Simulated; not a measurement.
# CH5BGeO: atomisation energy from a Python script

How much energy holds CH5BGeO together? The task is an atomisation energy, for CH5BGeO.

Computed with the Python package of the program. Level of theory: MP2/def2-SVPD.

## (1) The system

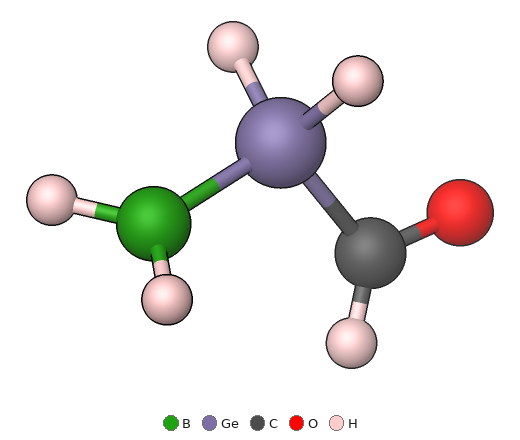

The starting structure, viewed from a chosen angle; boron green, germanium purple, carbon dark grey, oxygen red, hydrogen pink.

The script holds or builds the structure itself.

## (2) The code

tae_ch5bgeo.py reads:

```python
"""Energy to split CH5BGeO into its atoms."""

from collections import Counter

import dft as az
from ase import Atoms

BASIS = "def2-SVPD"
METHOD = "mp2"


def single_point(molecule, charge=0, unpaired=0):
    calc = molecule.calculation().basis(gaussian=BASIS).correlation(METHOD)
    if charge:
        calc = calc.charge(charge)
    if unpaired:
        calc = calc.spin("collinear", total=unpaired)
    report = calc.run(threads=1).report
    if report["published_state_doubts"]:
        print("  doubts:", report["published_state_doubts"])
    return report["free_energy_ev"]


def main() -> None:
    atoms = Atoms(["B", "Ge", "C", "O", "H", "H", "H", "H", "H"], positions=[
        (-0.8787, 1.3398, -0.2776),
        (0.6442, 0.1233, -0.2087),
        (0.0547, -1.5505, 0.5232),
        (0.967, -2.4467, 0.6699),
        (-1.2831, 1.8083, -1.3468),
        (-1.496, 1.6983, 0.7006),
        (1.7823, 0.7447, 0.688),
        (1.239, -0.0852, -1.6444),
        (-0.9409, -1.6782, 0.8787),
    ])
    molecule = az.Crystal.molecule_from_ase(atoms)

    # unpaired electrons of the ground-state atoms
    unpaired = {"B": 1, "Ge": 2, "C": 2, "O": 2, "H": 1}
    counts = Counter(site.symbol for site in molecule.cartesian_sites)
    atom_energy = {s: single_point(az.Crystal.molecule().atom(s, (0, 0, 0)), 0, unpaired[s]) for s in counts}
    whole = single_point(molecule, 0, 0)
    for s, e in atom_energy.items():
        print(f"{s:2s} x{counts[s]}  {e:14.5f} eV")
    print(f"CH5BGeO: {whole:.5f} eV")
    split = sum(counts[s] * e for s, e in atom_energy.items()) - whole
    print(f"atomisation energy (no zero-point term): {96.485332 * split:.1f} kJ/mol, {split / sum(counts.values()):.3f} eV an atom")


if __name__ == "__main__":
    main()
```

## (3) Launch

Launch:

```sh
$ python tae_ch5bgeo.py
```

The program printed:

```text
B  x1      -667.72875 eV
Ge x1    -56469.94495 eV
C  x1     -1025.86273 eV
O  x1     -2036.27028 eV
H  x5       -13.58606 eV
CH5BGeO: -60297.39106 eV
atomisation energy (no zero-point term): 2861.2 kJ/mol, 3.295 eV an atom
```

Wall time 7.6 s (1 thread of Arm Neoverse V2, shared host); peak memory 0.4 GiB.

## (4) What each run gave

One row for each of the 6 runs:

| run | system | unpaired or total moment | energy (eV) | <S²> | iterations in all | CPU time (s) |
| --- | --- | --- | --- | --- | --- | --- |
| 1 | B | 1 | -667.7288 | 0.76 | 43 | 0.05 |
| 2 | Ge | 2 | -56469.9450 | 2.01 | 46 | 0.35 |
| 3 | C | 2 | -1025.8627 | 2.01 | 34 | 0.04 |
| 4 | O | 2 | -2036.2703 | 2.01 | 35 | 0.05 |
| 5 | H | 1 | -13.5861 | 0.75 | 8 | 0.01 |
| 6 | CH5BGeO | not set | -60297.3911 | 0.00 | 24 | 6.6 |

Totals carry meaning only in balanced differences at one level of theory.

## (5) What came out

```
                         quantity          value
atomisation energy, no zero point  2861.2 kJ/mol
                    runs compared              6
```

In words: Zero-point motion and spin-orbit terms of the atoms are left out, and both would lower it. 2861.2 kJ/mol from the electronic energies, without the zero-point term. Notes:
- The geometry is a force-field or estimated start, not a minimum of this method, and the basis set is short of its limit. All parts are taken at fixed geometry, without zero-point energy.
- In double-zeta sets correlated atomisation energies come out some 10 to 15 % low.
